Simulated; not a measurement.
# AlH2SF (SMILES [F][AlH][SH]): the energy, rung by rung

AlH2SF: 5 atoms, total charge 0, spin state singlet. SMILES: `[F][AlH][SH]`. Geometry: relaxed at PBE0-D4/def2-TZVP. This is one conformer, not always the lowest.

| atom | x (Å) | y (Å) | z (Å) |
| --- | --- | --- | --- |
| F | -1.2035 | -1.5358 | 0.8775 |
| Al | -0.5139 | -0.3091 | 0.0248 |
| S | 1.5361 | 0.1826 | 0.5335 |
| H | -1.3411 | 0.4304 | -1.0852 |
| H | 1.5723 | 1.1582 | -0.3921 |

Each level gives the energy change with the S3–H5 bond stretched from 1.345 to 2.018 Å (eV). The values are calculated.

```
                     level                   kind  program  value (eV)  less FCI/STO-3G  CPU time (all runs)
 SVWN5/STO-3G (restricted)                    LDA  unnamed        2.74            +0.27               0.62 s
  BLYP/STO-3G (restricted)                    GGA  unnamed        2.46            -0.01               0.97 s
   PBE/STO-3G (restricted)                    GGA  unnamed        2.60            +0.13               0.96 s
revPBE/STO-3G (restricted)                    GGA  unnamed        2.55            +0.08               0.96 s
r2SCAN/STO-3G (restricted)               meta-GGA  unnamed        2.83            +0.36                2.1 s
  PBE0/STO-3G (restricted)          global hybrid  unnamed        3.00            +0.53               0.98 s
   MP2/STO-3G (restricted)    perturbation theory  unnamed        3.08            +0.61               0.17 s
 CCSDT/STO-3G (restricted)  coupled cluster or CI  unnamed        2.48            +0.01               0.43 s
                FCI/STO-3G     exact in the basis  unnamed        2.47             0.00                 18 s
```

FCI/STO-3G is exact within its basis and frozen core, so for wave-function methods in that basis the difference is their error; functionals converge differently with the basis, so for them it is only a difference. The first shape isn't each level's own minimum. The values span 2.46 to 3.08 eV. All rows use very small basis sets, so even the best lies far from the true value. Times are those of the runs behind each value, whatever else they computed, on shared processors: orders of magnitude only.

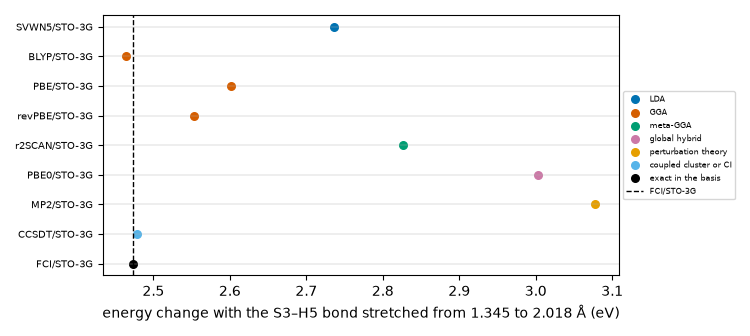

The values of the table, level by level.

Timing: 18 timed runs behind this (inputs of 5 atoms) took 0.1 to 9.6 s of wall time each (median 0.5 s), on one thread of AMD EPYC 9R45 (Zen 5). Launch command of the longest: `dft run molecule.yaml --threads 1 --pin off --max-ram 2610MiB --events-out events.jsonl --progress --plain --runs-dir runs`. The hosts were shared, and the program was a development build.
